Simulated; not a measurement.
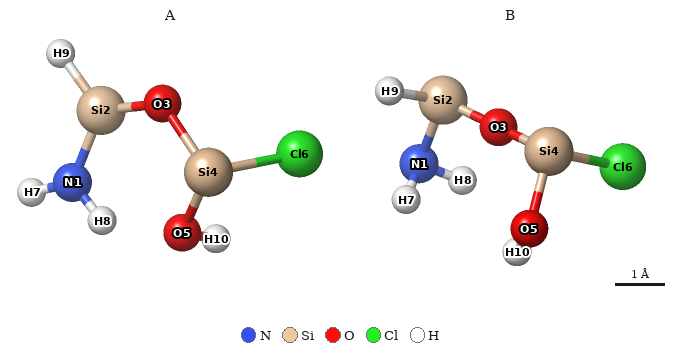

Two geometries of Si2NH4O2Cl, drawn at one scale. One is the start of a relaxation, the other its converged end. A ball-and-stick model, seen from a free direction.

These are results of an electronic-structure code, RKS PBE/def2-SVP, not measurements. Set-up: no spin polarisation; force threshold 0.015 eV/Å; at most 40 steps.

Which of the two is the end point?

Answer. Structure A is the relaxed one. The run was meant to prepare an end point of a later path (inversion) calculation, from a guessed geometry; whether the relaxed structure still is that end point isn't judged here. The largest move after the best rigid fit is that of H8, 1.69 Å. By element the largest moves are H 1.69 Å, O 1.15 Å, Cl 0.87 Å, N 0.84 Å, Si 0.54 Å. Near-neighbour distances that change, for instance: O3–Si4 1.451 → 1.926 Å, Si4–O5 1.688 → 1.769 Å, Si2–O3 1.520 → 1.588 Å, N1–Si2 1.732 → 1.676 Å. Bond angles that change, for instance: Si2–O3–Si4 175.5° → 126.9°, Si2–N1–H7 104.7° → 128.3°, N1–Si2–O3 104.5° → 122.1°. Among other motions, groups turn about Si4–O5 by about 55°. Over 23 geometry steps the energy falls by 349.2 kJ/mol. Largest force component: 8.1 eV/Å at the start, 0.0092 eV/Å at the end.

The PBE/def2-SVP relaxation behind this (10 atoms in its input) took 80 s of wall time on 2 threads of Arm Neoverse V1, with a peak memory of 0.16 GiB. Command: `dft run input.yaml --threads 2 --pin off --max-ram 3072MiB --backend cpu --events-out ev --progress --plain --runs-dir out`. The host was shared with other jobs. The program was a development build.
